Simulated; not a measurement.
## 5-layer 1T-SrCl2 (AA) in a perpendicular field

Wanted: the out-of-plane response of the 5-layer 1T-SrCl2 (AA). A positive field points along +c.

Program: an electronic-structure code. Level of theory: plane-wave DFT, LDA, built-in PAW. Results are calculated unless marked as measured.

## (1) The starting structure

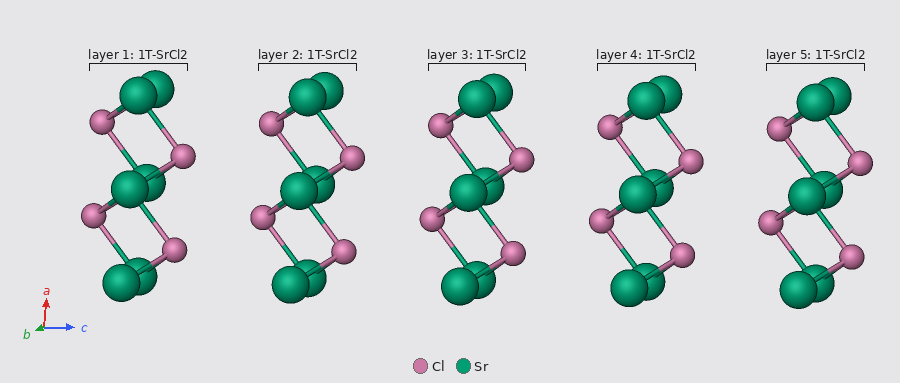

The starting structure, seen from the side, with the c axis across the page (chlorine pink, strontium teal). 2×1×1 cells are drawn. Some periodic images of atoms are drawn too.

The cell holds 15 atoms: 10 Cl and 5 Sr. Cell: a = 4.008 Å, b = 4.008 Å, c = 90.554 Å, α = 90.0°, β = 90.0°, γ = 120.0°. Regions: layer 1: 1T-SrCl2, 3 atoms (2 Cl and 1 Sr); layer 2: 1T-SrCl2, 3 atoms (2 Cl and 1 Sr); layer 3: 1T-SrCl2, 3 atoms (2 Cl and 1 Sr); layer 4: 1T-SrCl2, 3 atoms (2 Cl and 1 Sr); layer 5: 1T-SrCl2, 3 atoms (2 Cl and 1 Sr). Vacuum lies along c.

## (2) Relaxing the slab

The starting cell is a guess, so the in-plane lattice and the atoms are relaxed first, with the slab cut off from its images along the normal.

input.yaml reads:

```yaml
crystal:
  lattice:
    - [4.008065, 0.0, 0.0]
    - [-2.0040325, 3.47108611, 0.0]
    - [0.0, 0.0, 90.5542345512]
  atoms:
    - { symbol: Cl, position: [0.6666666667, 0.3333333333, 0.3357104187] }
    - { symbol: Sr, position: [0.0, 0.0, 0.3548748837] }
    - { symbol: Cl, position: [0.3333333333, 0.6666666667, 0.3740393487] }
    - { symbol: Cl, position: [0.6666666667, 0.3333333333, 0.4082729769] }
    - { symbol: Sr, position: [0.0, 0.0, 0.4274374419] }
    - { symbol: Cl, position: [0.3333333333, 0.6666666667, 0.4466019068] }
    - { symbol: Cl, position: [0.6666666667, 0.3333333333, 0.4808355351] }
    - { symbol: Sr, position: [0.0, 0.0, 0.5] }
    - { symbol: Cl, position: [0.3333333333, 0.6666666667, 0.5191644649] }
    - { symbol: Cl, position: [0.6666666667, 0.3333333333, 0.5533980932] }
    - { symbol: Sr, position: [0.0, 0.0, 0.5725625581] }
    - { symbol: Cl, position: [0.3333333333, 0.6666666667, 0.5917270231] }
    - { symbol: Cl, position: [0.6666666667, 0.3333333333, 0.6259606513] }
    - { symbol: Sr, position: [0.0, 0.0, 0.6451251163] }
    - { symbol: Cl, position: [0.3333333333, 0.6666666667, 0.6642895813] }
  periodic: [true, true, false]
kpoints:
  mp_grid: { grid: [12, 12, 1] }
hamiltonian:
  xc: lda
scf:
  occupations: { method: fermi_dirac, width: 0.05 }
  convergence: { dr2_threshold: 1.0e-09 }
relax:
  f_tol: 0.004
  max_steps: 90
  cell: {}
output:
  write_potential: true
  write_density: true
  volumetric_format: npy
```

Launch:

```
dft run input.yaml --threads 4 --pin off --max-ram 12288MiB --backend cpu --events-out ev --progress --plain --runs-dir out
```

Numbers of over 12 decimals in the logs are rounded to 6 here.

The program printed:

```text
Warning: relax.cell: scf.convergence.dr2_threshold = 1e-9 eV is looser than the 9.49127304598e-11 eV advised for a relaxation that steers and ends on the stress (1e-10 eV for each atom of the cell: 15, times the square of relax.cell.stress_2d_tol = 0.05 N/m over 39.8 Å (the atoms' height at the walk's start and 5 Å past either face), 1.258e-2 GPa, over a crystal's default 0.05). What an SCF threshold leaves in a stress goes as its square root, and in the free energy as the threshold itself, and one threshold admits the most on a small cell: [figures from the program's tests cut] Set scf.convergence.dr2_threshold to 9.49127304598e-11 eV or tighter. [rest of the remark cut]
Engine: dft, aarch64-unknown-linux-gnu
Pseudopotentials: kind: paw
Pseudopotential: Cl, paw, valence charge 7, recommended cutoff 420 eV (normal), Cl.paw
Pseudopotential: Sr, paw, valence charge 10, recommended cutoff 420 eV (normal), Sr.paw
Functional definition: SPW92
  exchange = slater_x
  correlation = pw_c
Crystal: 15 atoms, lattice volume = 1259.821 Å³
Basis set: ecut = 420 eV, 24771 PW (Γ)
Bands: 75, of which v1, the nominal top of the filled ones, is band 60 counted from 1 (59 counted from 0)
Symmetry: 12 space group operations
Space group: P-3m1 (ITA 164), of the structure as read, at distance tolerance 1.1e-4 Å
k-points: 19 of 144
Non-local potential: Cl, projectors of the file, l = 0: 2, l = 1: 2, l = 2: 2
Non-local potential: Sr, projectors of the file, l = 0: 3, l = 1: 2, l = 2: 2
PAW form: soft (Blöchl's): semilocal exchange-correlation on the pseudo side does not see the compensation charge
PAW frozen core: Cl, regenerated for the run's functional, and the local potential with it (the file was generated under x = pbe(κ = 0.804, μ = 0.219515), c = pbe(β = 0.066725))
PAW frozen core: Sr, regenerated for the run's functional, and the local potential with it (the file was generated under x = pbe(κ = 0.804, μ = 0.219515), c = pbe(β = 0.066725))
PAW one-centre angular grid: Cl, 110 points (default); XC on 64 Gauss nodes
PAW one-centre angular grid: Sr, 110 points (default); XC on 64 Gauss nodes
Initial density: superposition of atomic densities (neutral atoms: chi_scale 0, normalization atom), corrected by the library's trained network
Initial wavefunctions: pseudopotential atomic-orbital guess
Functional: x = slater, c = lda
SCF iter   1: F=—  HF=-27697.177207 eV  |F-HF|=—  |Δ(HF+E_count)|=         —  Δρ=3.71e-3  dr2=2.22e-1  ethr=1.77e-3  ⟨swp⟩=24.2  Hψ=13428  notcnv=0  defer=36
preconditioner: auto → Resta (q_TF=auto, 1.844 Å⁻¹)  ε∞=1.7  [insulator: Δε(μ)=4.710 eV  Ē_g=13.134 eV  σ=0.050 eV  W_gap=1.00  n_scr=118 (ndim 8)  ℏωp=11.0 eV  f_vac=0.638  D(μ)=0.00/eV (n_scr^D=0)  ε∞_Penn≈1.7  vacuum switching on, ρ_ref=1.3e-2 e/Å³]
SCF iter   2: F=—  HF=-27697.124040 eV  |F-HF|=—  |Δ(HF+E_count)|=   5.32e-2  Δρ=1.69e-3  dr2=2.18e-2  ethr=1.85e-4  ⟨swp⟩=4.6  Hψ=3617  notcnv=0  defer=155
SCF iter   3: F=—  HF=-27697.119874 eV  |F-HF|=—  |Δ(HF+E_count)|=   4.17e-3  Δρ=7.54e-4  dr2=4.60e-3  ethr=1.82e-5  ⟨swp⟩=2.7  Hψ=2400  notcnv=0  defer=155
SCF iter   4: F=—  HF=-27697.119190 eV  |F-HF|=—  |Δ(HF+E_count)|=   6.84e-4  Δρ=7.09e-5  dr2=1.09e-4  ethr=3.83e-6  ⟨swp⟩=2.6  Hψ=2249  notcnv=0  defer=155
SCF iter   5: F=—  HF=-27697.119177 eV  |F-HF|=—  |Δ(HF+E_count)|=   1.32e-5  Δρ=2.58e-5  dr2=1.13e-5  ethr=9.07e-8  ⟨swp⟩=3.1  Hψ=2884  notcnv=0  defer=155
SCF iter   6: F=—  HF=-27697.119182 eV  |F-HF|=—  |Δ(HF+E_count)|=   5.06e-6  Δρ=1.16e-5  dr2=1.83e-6  ethr=9.40e-9  ⟨swp⟩=2.5  Hψ=2550  notcnv=0  defer=155
SCF iter   7: F=—  HF=-27697.119041 eV  |F-HF|=—  |Δ(HF+E_count)|=   1.41e-4  Δρ=3.10e-6  dr2=1.21e-7  ethr=1.52e-9  ⟨swp⟩=3.1  Hψ=2581  notcnv=0  defer=155
SCF iter   8: F=—  HF=-27697.119041 eV  |F-HF|=—  |Δ(HF+E_count)|=   3.69e-8  Δρ=7.55e-7  dr2=8.26e-9  ethr=1.01e-10  ⟨swp⟩=3.1  Hψ=2807  notcnv=0  defer=155
SCF iter   9: F=-27697.119041 eV  HF=-27697.119041 eV  |F-HF|=1.53e-9  |Δ(HF+E_count)|=  7.09e-10  Δρ=2.70e-7  dr2=8.24e-10  ethr=1.00e-12  ⟨swp⟩=12.4  Hψ=12403  notcnv=0
SCF 1 converged in 9 iterations: F = -27697.119041 eV  dr2 = 8.24e-10
  greatest PAW one-centre occupation: 0.987 electrons in one spin orbital (limit 2), on the Sr atom at site 13 (counted from 0), in its partial waves of l = 0
relax step   1: F+E_penalty+E_count = -27697.11904116 eV  Δ(F+E_penalty+E_count) = +0.000e0 eV  max|allowed force component| = 8.317e-1 eV/Å  Δτ_max = 0.0000 Å  P = +1.708 N/m  Ω = 1259.821 Å³  fix = [c, alpha, beta]  reactions: c +0.000 N/m  (9 SCF iters, accepted)
Crystal: 15 atoms, lattice volume = 1302.776 Å³
Basis set: ecut = 420 eV, 25371 PW (Γ)
Initial density: handed on by an earlier stage of this run
Initial wavefunctions: those handed on with the density
iter 1 solved again at ethr=4.98e-4 eV; its pass at ethr=3.10e-3 eV (dr2=5.97e-1 eV) is discarded
SCF iter   1: F=—  HF=-27698.254131 eV  |F-HF|=—  |Δ(HF+E_count)|=         —  Δρ=3.80e-3  dr2=6.89e-1  ethr=4.98e-4  ⟨swp⟩=4.3  Hψ=10067  notcnv=0  defer=1
eigensolver tolerance schedule calibrated: the retry pair's looser diagonalisation under-reported the residual by θ = 0.13 (0.17/decade); ethr = c·dr2/N_el runs at the constant in force after the calibration composes with the one it found (an armed cap, an earlier calibration), c = 3.6e-2
preconditioner: auto → Resta (q_TF=auto, 1.833 Å⁻¹)  ε∞=1.6  [insulator: Δε(μ)=5.271 eV  Ē_g=13.401 eV  σ=0.050 eV  W_gap=1.00  n_scr=130 (ndim 8)  ℏωp=10.8 eV  f_vac=0.643  D(μ)=0.00/eV (n_scr^D=0)  ε∞_Penn≈1.6  vacuum switching on, ρ_ref=1.3e-2 e/Å³]
SCF iter   2: F=—  HF=-27698.056175 eV  |F-HF|=—  |Δ(HF+E_count)|=   1.98e-1  Δρ=1.53e-3  dr2=2.80e-2  ethr=2.04e-4  ⟨swp⟩=6.9  Hψ=3830  notcnv=0  defer=7
SCF iter   3: F=—  HF=-27698.047962 eV  |F-HF|=—  |Δ(HF+E_count)|=   8.21e-3  Δρ=6.29e-4  dr2=5.37e-3  ethr=8.30e-6  ⟨swp⟩=3.0  Hψ=3083  notcnv=0  defer=7
SCF iter   4: F=—  HF=-27698.046840 eV  |F-HF|=—  |Δ(HF+E_count)|=   1.12e-3  Δρ=2.50e-4  dr2=9.88e-4  ethr=1.59e-6  ⟨swp⟩=2.3  Hψ=2406  notcnv=0  defer=7
SCF iter   5: F=—  HF=-27698.046556 eV  |F-HF|=—  |Δ(HF+E_count)|=   2.84e-4  Δρ=6.10e-5  dr2=7.81e-5  ethr=2.93e-7  ⟨swp⟩=3.0  Hψ=2994  notcnv=0  defer=7
SCF iter   6: F=—  HF=-27698.046549 eV  |F-HF|=—  |Δ(HF+E_count)|=   6.73e-6  Δρ=1.07e-5  dr2=1.28e-6  ethr=2.32e-8  ⟨swp⟩=2.9  Hψ=2930  notcnv=0  defer=7
SCF iter   7: F=—  HF=-27698.046402 eV  |F-HF|=—  |Δ(HF+E_count)|=   1.47e-4  Δρ=2.92e-6  dr2=9.68e-8  ethr=3.78e-10  ⟨swp⟩=3.5  Hψ=3625  notcnv=0  defer=7
[...]
relax step  19: F+E_penalty+E_count = -27698.68510185 eV  Δ(F+E_penalty+E_count) = -4.276e-3 eV  max|allowed force component| = 1.476e-3 eV/Å  Δτ_max = 0.0000 Å  P = +0.057 N/m  Ω = 1460.587 Å³  fix = [c, alpha, beta]  reactions: c +0.000 N/m  stress off target by 5.71e-2 N/m on what of the cell is left free  SCF on the basis re-selected at this cell (its energy is not comparable with the rows above)  (5 SCF iters)
relax step  20: F+E_penalty+E_count = -27698.68512139 eV  Δ(F+E_penalty+E_count) = -1.954e-5 eV  max|allowed force component| = 2.929e-3 eV/Å  Δτ_max = 0.0112 Å  P = +0.009 N/m  Ω = 1462.320 Å³  energy of the carried Pulay correction = -1.095e-5 eV  fix = [c, alpha, beta]  reactions: c +0.000 N/m  (7 SCF iters, accepted)
relax step  21: F+E_penalty+E_count = -27698.68513188 eV  Δ(F+E_penalty+E_count) = -1.049e-5 eV  max|allowed force component| = 7.117e-4 eV/Å  Δτ_max = 0.0042 Å  P = -0.007 N/m  Ω = 1462.201 Å³  energy of the carried Pulay correction = -1.020e-5 eV  fix = [c, alpha, beta]  reactions: c -0.000 N/m  (6 SCF iters, accepted)
iter 1 solved again at ethr=9.59e-7 eV; its pass at ethr=3.10e-3 eV (dr2=1.15e-3 eV) is discarded
SCF iter   1: F=—  HF=-27698.686402 eV  |F-HF|=—  |Δ(HF+E_count)|=         —  Δρ=3.22e-6  dr2=1.56e-7  ethr=9.59e-7  ⟨swp⟩=6.7  Hψ=19684  notcnv=0
eigensolver tolerance schedule: the retry pair's looser diagonalisation over-reported the residual by 7355.09 of it (diagonalisation noise at an unbounded share of the residual, at the tolerance the schedule requests for it); recorded, not acted on — ethr = c·dr2/N_el stays at c = 1.0e-1
SCF iter   2: F=—  HF=-27698.685122 eV  |F-HF|=—  |Δ(HF+E_count)|=   1.28e-3  Δρ=2.51e-6  dr2=1.58e-7  ethr=1.30e-10  ⟨swp⟩=5.9  Hψ=5986  notcnv=0
SCF iter   3: F=—  HF=-27698.685128 eV  |F-HF|=—  |Δ(HF+E_count)|=   5.97e-6  Δρ=1.36e-6  dr2=3.70e-8  ethr=1.30e-10  ⟨swp⟩=2.6  Hψ=1949  notcnv=0
SCF iter   4: F=—  HF=-27698.685136 eV  |F-HF|=—  |Δ(HF+E_count)|=   8.37e-6  Δρ=6.66e-7  dr2=7.67e-9  ethr=3.09e-11  ⟨swp⟩=2.6  Hψ=2528  notcnv=0
SCF iter   5: F=—  HF=-27698.685141 eV  |F-HF|=—  |Δ(HF+E_count)|=   4.41e-6  Δρ=3.04e-7  dr2=1.90e-9  ethr=6.39e-12  ⟨swp⟩=2.4  Hψ=2316  notcnv=0
SCF iter   6: F=-27698.685141 eV  HF=-27698.685141 eV  |F-HF|=1.63e-9  |Δ(HF+E_count)|=   3.97e-7  Δρ=1.37e-7  dr2=4.36e-10  ethr=1.00e-12  ⟨swp⟩=21.7  Hψ=13594  notcnv=0
SCF 22 converged in 6 iterations: F = -27698.685141 eV  dr2 = 4.36e-10
relax step  22: F+E_penalty+E_count = -27698.68514121 eV  Δ(F+E_penalty+E_count) = -9.330e-6 eV  max|allowed force component| = 7.160e-4 eV/Å  Δτ_max = 0.0000 Å  P = -0.008 N/m  Ω = 1462.201 Å³  fix = [c, alpha, beta]  reactions: c -0.000 N/m  stress off target by 7.65e-3 N/m on what of the cell is left free  SCF on the basis re-selected at this cell (its energy is not comparable with the rows above)  (6 SCF iters)
basis re-selected at this cell: Δ(F+E_penalty+E_count) = -9.330e-6 eV, ΔP = -0.000 N/m vs the last step (what re-selecting the basis moved, of the pressure what is left beyond the Pulay correction that the steps carried, after the strain that the cell walked since its last selection, with what the two solves' SCF thresholds leave and, on support functions, any second-order correction that the steps lacked; it is no m [...]
WARN: The output density's exchange-correlation potential varies sharply where the density is thin. Do not read a vacuum level from v_tot or v_xc, or from such a field of the output density. On a cell that repeats whose density bears no net charge and no dipole along the vacuum's axis use v_es (v_loc + v_h of the components); under efield.dipole_correction with no amplitude use v_es + v_field, which holds any externa [...]
SCF converged after 6 iterations
Free energy (F): -27698.685141 eV
Harris-Foulkes:  -27698.685141 eV  (|F-HF|=1.63e-9)
Internal energy: -27698.685141 eV  (E = F + TS)
E sigma→0 (E₀):  -27698.685141 eV
Fermi energy:    -5.225008 eV
--- Per-component energies (eV) ---
  E_band       = -2009.204234
  E_kinetic    = 2846.653709
  E_local      = -1111874.855202  (includes V_loc(G=0)·N_el)
  E_nonlocal   = 1333.700295
  E_hartree    = 553957.106706
  E_xc         = -1921.416425
  E_vxc        = -2029.276983  (∫ρ·V_xc dr)
  E_paw        = -19238.508313  (= ΣΔE_a)
  E_vpaw       = -199.636776  (= ΣTr[D̂ρ^β])
  E_aug_tail   = 0.000974  (compensation charges beyond the density's cutoff)
  E_ewald      = 547195.257520
  E_core_change = 3.375594  (= ΣΔE_core)
  E_smearing   = -0.000000  (= −TS)
  E_closure    = 0.000000  (closes the sum)
  Σ components = -27698.685141   (vs F -27698.685141, Δ=0.00e0)
--- Forces (eV/Å), atoms counted from 1 ---
  atom   1  Cl     0.00000000     0.00000000    -0.00014256
  atom   2  Sr     0.00000000     0.00000000     0.00022942
  atom   3  Cl     0.00000000    -0.00000000    -0.00004240
  atom   4  Cl     0.00000000     0.00000000     0.00064959
  atom   5  Sr    -0.00000000    -0.00000000    -0.00028443
  atom   6  Cl     0.00000000    -0.00000000    -0.00071601
  atom   7  Cl     0.00000000     0.00000000     0.00045044
  atom   8  Sr     0.00000000     0.00000000     0.00000000
  atom   9  Cl     0.00000000    -0.00000000    -0.00045044
  atom  10  Cl     0.00000000     0.00000000     0.00071601
  atom  11  Sr    -0.00000000     0.00000000     0.00028443
  atom  12  Cl     0.00000000    -0.00000000    -0.00064959
  atom  13  Cl     0.00000000     0.00000000     0.00004240
  atom  14  Sr     0.00000000    -0.00000000    -0.00022942
  atom  15  Cl     0.00000000    -0.00000000     0.00014256
  max |Σ_I F_I| component: 9.25e-18 eV/Å
--- 2D stress c σ (N/m, compression-positive) ---
       -0.007652       0.000000      -0.000000
        0.000000      -0.007652       0.000000
       -0.000000       0.000000      -0.000000
  P = ½ c Tr σ = -0.0077 N/m
--- Band table (eV; the first three rows and the last of 19) ---
  k-point 0: bands = [... 56 lower, -8.2114, -8.2084, -7.9524, -7.7723, -2.7715, -2.5809, -2.2760, -1.8919 (-1.8919°), ... 11 higher]
  k-point 1: bands = [... 56 lower, -8.2273, -8.0901, -7.9193, -7.7917, -2.5980, -2.4270, -2.1525, -1.8080 (-1.8080°), ... 11 higher]
  k-point 2: bands = [... 56 lower, -8.1438, -8.0175, -7.9302, -7.8665, -2.2333, -2.1310, -1.9756, -1.7948, ... 11 higher]
  k-point 18: bands = [... 56 lower, -8.3568, -8.3046, -8.2896, -8.2896, -1.9003, -1.7143, -1.4205, -1.1811, ... 11 higher]
  ° read free of the cell's end (the report's vacuum.weakly_bound_levels)
--- Relaxed structure (20 steps of the walk, 20 accepted, 2 SCFs on fresh bases) ---
  F+E_penalty+E_count = -27698.68514121 eV   max|allowed force component| = 7.160e-4 eV/Å   (the final SCF, on the basis selected at the relaxed cell)
  cell:  # Å, volume = 1462.2015 Å³
    - [4.318013, 0, 0]
    - [-2.159006, 3.739509, 0]
    - [0, 0, 90.5542345512]
  atoms:
    - { symbol: Cl, position: [0.666667, 0.333333, 0.365358] }
    - { symbol: Sr, position: [1.233875370472609e-17, 2.4677507409452176e-17, 0.380435] }
    - { symbol: Cl, position: [0.333333, 0.666667, 0.395554] }
    - { symbol: Cl, position: [0.666667, 0.333333, 0.425119] }
    - { symbol: Sr, position: [6.178943828671729e-18, 1.2357887657343454e-17, 0.440237] }
    - { symbol: Cl, position: [0.333333, 0.666667, 0.455354] }
    - { symbol: Cl, position: [0.666667, 0.333333, 0.484883] }
    - { symbol: Sr, position: [0, 0, 0.5] }
    - { symbol: Cl, position: [0.333333, 0.666667, 0.515117] }
    - { symbol: Cl, position: [0.666667, 0.333333, 0.544646] }
    - { symbol: Sr, position: [-6.178943828671728e-18, -1.2357887657343457e-17, 0.559763] }
    - { symbol: Cl, position: [0.333333, 0.666667, 0.574881] }
    - { symbol: Cl, position: [0.666667, 0.333333, 0.604446] }
    - { symbol: Sr, position: [-1.2338753704726088e-17, -2.4677507409452176e-17, 0.619565] }
    - { symbol: Cl, position: [0.333333, 0.666667, 0.634642] }
```

Run time: 13 min. Hardware: 4 threads of Arm Neoverse V1, shared host; peak memory 3.4 GiB; 51 min of CPU time.

Step by step:

```tsv
step	energy less that of the first step (eV)	largest force component (eV/Å)	volume (Å³)
1	0.0000	0.8317	1259.82
2	-0.9274	0.1617	1302.78
3	-1.2448	0.0422	1376.58
4	-1.3372	0.0234	1432.67
5	-1.3636	0.0307	1444.25
6	-1.3925	0.0307	1446.17
7	-1.4152	0.0233	1445.38
8	-1.4226	0.0481	1448.43
9	-1.4329	0.0379	1462.61
10	-1.4514	0.0241	1463.64
11	-1.4743	0.0239	1451.01
12	-1.4982	0.0155	1444.61
13	-1.5233	0.0164	1443.42
14	-1.5435	0.0170	1447.58
15	-1.5564	0.0137	1452.42
16	-1.5615	0.0132	1458.02
17	-1.5615	0.0211	1463.58
18	-1.5618	0.0012	1460.59
19*	-1.5661	0.0015	1460.59
20	-1.5661	0.0029	1462.32
21	-1.5661	0.0007	1462.20
22*	-1.5661	0.0007	1462.20
```

Relaxation steps marked * repeat the geometry before them on a plane-wave basis chosen anew for their cell, so energy and pressure can jump there.

The run keeps the 12 symmetry operations that it works with, so distortions that break them were not tested.

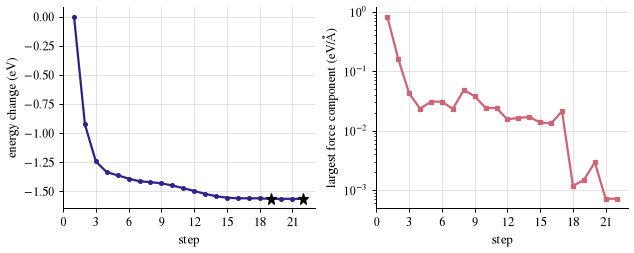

Energy and largest force along the relaxation. Stars mark steps on a basis chosen anew.

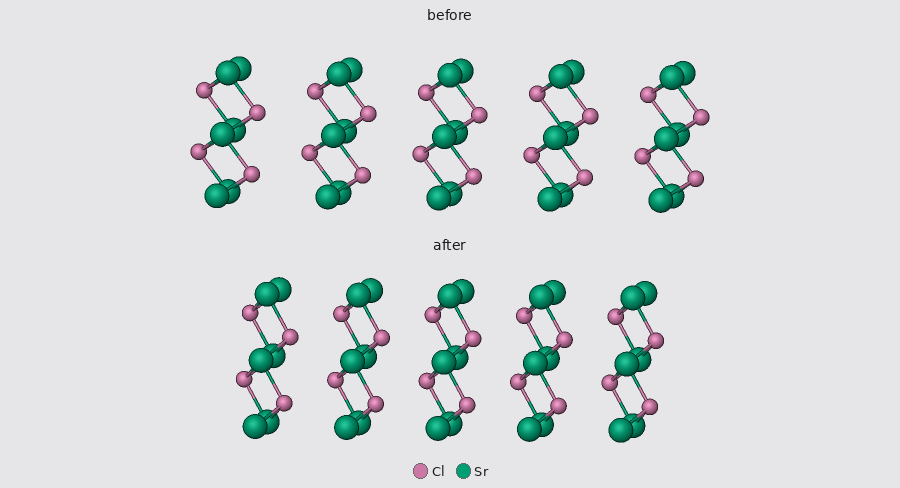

The structure before and after the relaxation, drawn at the same scale.

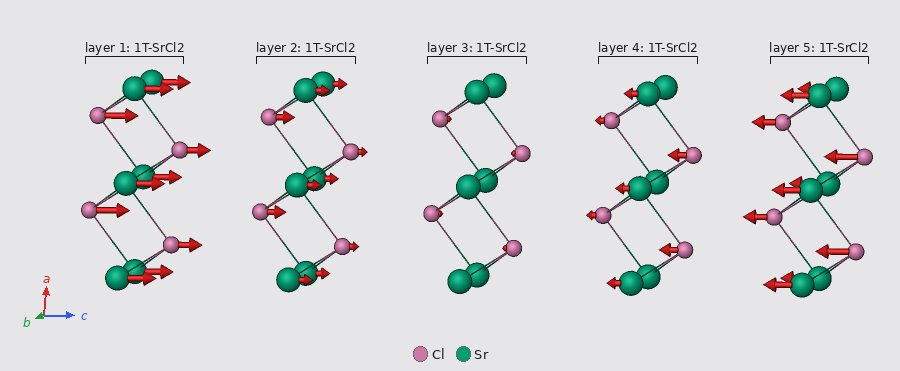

Displacements in the relaxation, scaled, measured against the changing cell; the longest in the cell stands for 2.68 Å. 2×1×1 cells are drawn. Some periodic images of atoms are drawn too.

```tsv
cell as run	before	after	change
a (Å)	4.008	4.318	+7.7 %
b (Å)	4.008	4.318	+7.7 %
```

The atoms that moved most (Å, along periodic axes as changes of fractional coordinates times the final cell, across vacuum about the mean position):

```tsv
atom	dx	dy	dz	length
Cl1	0.000	0.000	2.685	2.685
Cl15	0.000	0.000	-2.685	2.685
Sr2	0.000	0.000	2.315	2.315
Sr14	0.000	0.000	-2.315	2.315
Cl3	0.000	0.000	1.948	1.948
Cl13	0.000	0.000	-1.948	1.948
Cl4	0.000	0.000	1.525	1.525
Cl12	0.000	0.000	-1.525	1.525
```

Final coordinates:

```cif
data_structure
_symmetry_space_group_name_H-M 'P 1'
_symmetry_Int_Tables_number 1
_cell_length_a 4.3180
_cell_length_b 4.3180
_cell_length_c 90.5542
_cell_angle_alpha 90.000
_cell_angle_beta 90.000
_cell_angle_gamma 120.000
_cell_volume 1462.20
loop_
_atom_site_label
_atom_site_type_symbol
_atom_site_fract_x
_atom_site_fract_y
_atom_site_fract_z
_atom_site_occupancy
Cl1 Cl 0.66667 0.33333 0.36536 1
Sr2 Sr 0.00000 0.00000 0.38044 1
Cl3 Cl 0.33333 0.66667 0.39555 1
Cl4 Cl 0.66667 0.33333 0.42512 1
Sr5 Sr 0.00000 0.00000 0.44024 1
Cl6 Cl 0.33333 0.66667 0.45535 1
Cl7 Cl 0.66667 0.33333 0.48488 1
Sr8 Sr 0.00000 0.00000 0.50000 1
Cl9 Cl 0.33333 0.66667 0.51512 1
Cl10 Cl 0.66667 0.33333 0.54465 1
Sr11 Sr 0.00000 0.00000 0.55976 1
Cl12 Cl 0.33333 0.66667 0.57488 1
Cl13 Cl 0.66667 0.33333 0.60445 1
Sr14 Sr 0.00000 0.00000 0.61956 1
Cl15 Cl 0.33333 0.66667 0.63464 1
```

This step gave:

| Quantity | Value |
| --- | --- |
| gap on the k-mesh | 5.001 eV |

The lattice constant a goes from 4.008 to 4.318 Å.

[end of part 1 of 3]

[Logs are printed without paths, hosts, clocks, repeated set-up lines and the standing remarks that a program may print on its own settings, such as how far it seeks lower states.]

[Hosts, paths, dates, database ids (printed as entryN), source tags and the programs' standing remarks are cut or masked in the printed files.]

[Maps of the electrostatic potential energy from the program leave out the sawtooth potential of an applied field or a dipole correction, so their vacuum need not be flat; planar profiles and work functions include it.]
